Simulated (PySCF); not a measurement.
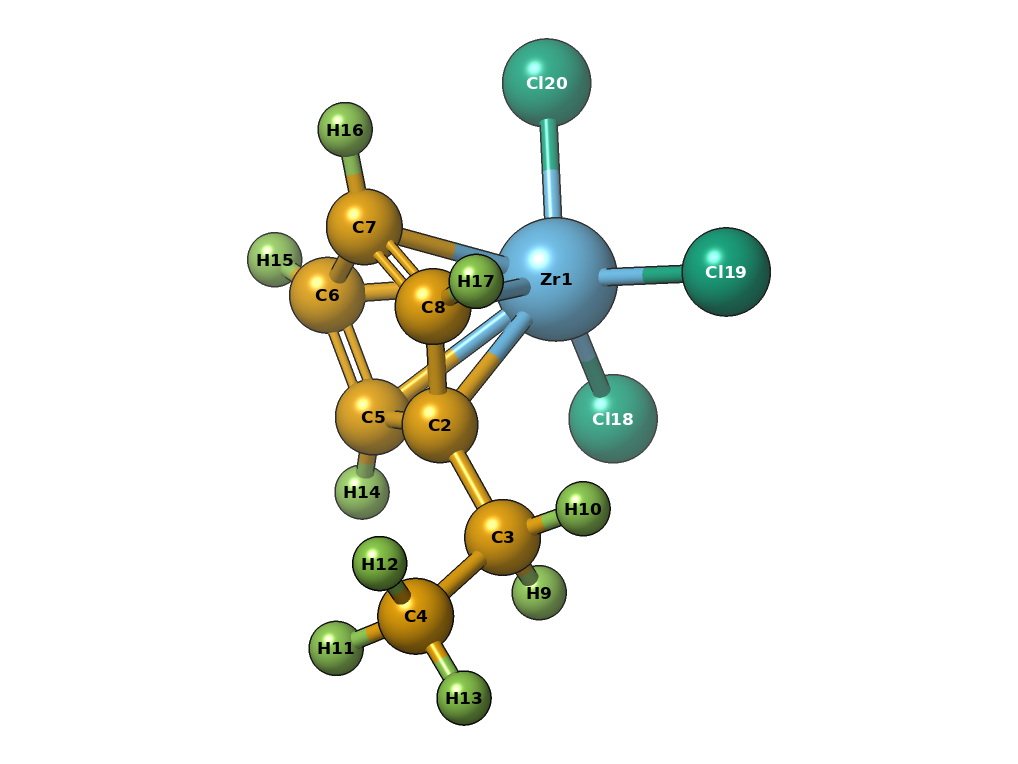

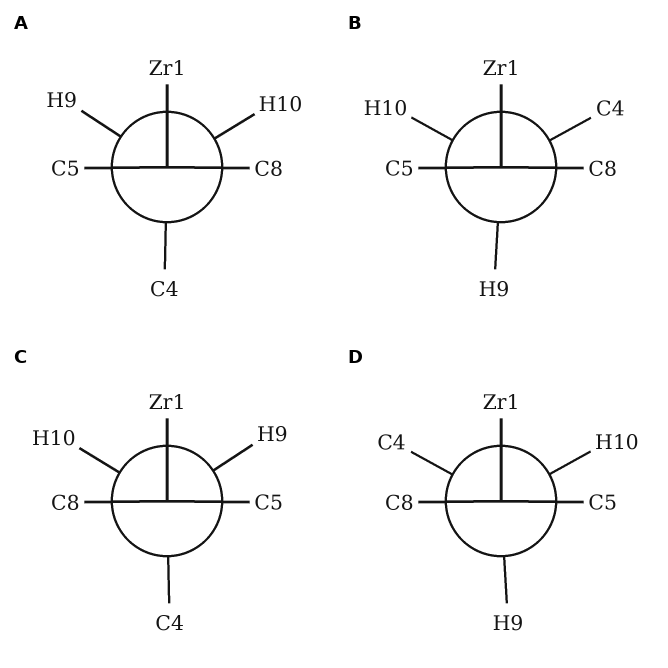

Distant atoms are faded towards the background colour. Bonds that would overlap in a projection are set slightly apart. The species is neutral and a spin singlet. The geometry was computed by an optimisation with PBE0-D3(BJ)/def2-SVP. No frequency run is at hand to confirm it as a minimum.

### Which Newman projection shows the view along C2–C3, with C2 in front?

A. The torsion angle Zr1–C2–C3–C4 is −179°, antiperiplanar (anti).

Cost: the PBE0-D3(BJ)/def2-SVP geometry optimisation behind this (20 atoms in its input) took 6.2 min on one thread of Arm Neoverse V2, with a peak memory of 1.4 GiB. The host was shared with other jobs, which can slow a run.
